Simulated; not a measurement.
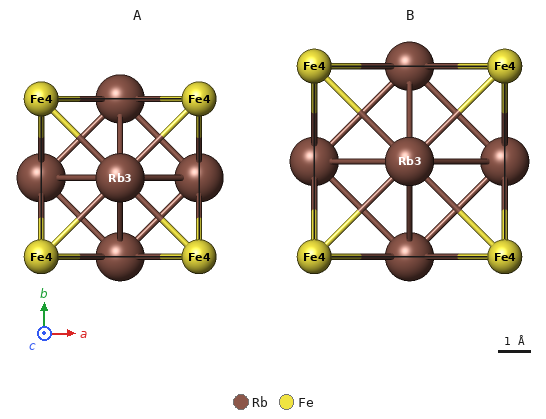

Two geometries of a crystal of Rb$_{3}$Fe (built on the Cu3Au (L1_2)_221 type) (coarse preliminary run), drawn at one scale. One is the start of a relaxation, the other its converged end. Style: ball-and-stick. Shown: the cell of the calculation, along the c axis.

Theory: DFT PBE, scalar-relativistic, plane waves, PAW. Settings: plane-wave cutoff 420 eV; k-point mesh 4 × 4 × 4; occupations gaussian; smearing width 0.1 eV; collinear spin; cell and atoms relaxed; force threshold 0.04 eV/Å; at most 70 steps.

**Which one is relaxed?**

Structure B is the relaxed one. Case: Cu3Au (L1_2) type (Pm-3m, No. 221). Over 5 accepted moves (7 points after the start) the energy falls by 337 meV per atom. All forces vanish by symmetry, so only the cell relaxes. The pressure goes from 6.56 to −0.03 GPa. At 2 points the geometry stayed and the basis and grid were re-selected for the new cell (energy shift of 31.5 meV per atom at most each time). No atom moves by more than 0.005 Å relative to the cell. The drawn cell changes as follows: a = b = c 5.078 → 6.131 Å (+20.7 %); the volume changes by +76.0 %. Among the contacts that change: Fe–Rb 3.591 → 4.335 Å, Rb–Rb 3.591 → 4.335 Å. The space group stays Pm-3m (No. 221). The run may lie on a higher electronic state than the lowest, so the end point isn't shown to be the ground-state structure.

The PBE cell relaxation behind this (4 atoms in its input) took 63 s (wall time) on one thread of Arm Neoverse V2, with a peak memory of 0.51 GiB. Command: `dft run input.yaml --threads 1 --pin off --max-ram 2560MiB --backend cpu --events-out ev --progress --plain --runs-dir out`. The host was shared, so the time is rough. The program was a development build.
